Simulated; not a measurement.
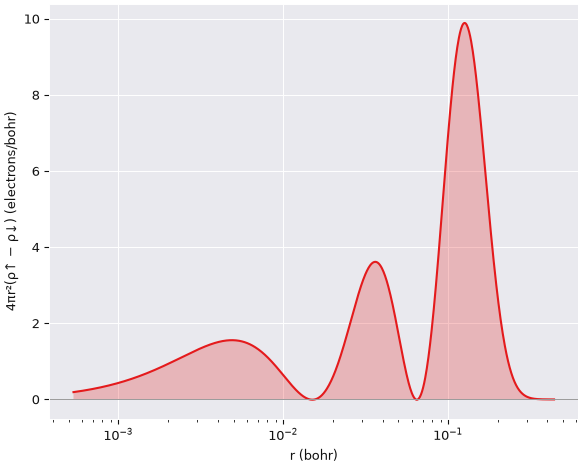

The Pu⁸³⁺ ion; electrons: [Ne] 3s1 (high spin). The calculation used the in-house radial solver at this level: scalar-relativistic Kohn-Sham, PBE, spin-polarised, spherical densities, finite nucleus.

The plot shows the radial spin density.

What does the plot show?

The curve integrates to 1 unpaired electron, held by 3s (+1). Its largest value, 9.89 electrons/bohr, lies near r = 0.13 bohr. Regions of the opposite sign are negligible.

Cost: the run behind this took 0.13 s on one thread (processor not recorded).
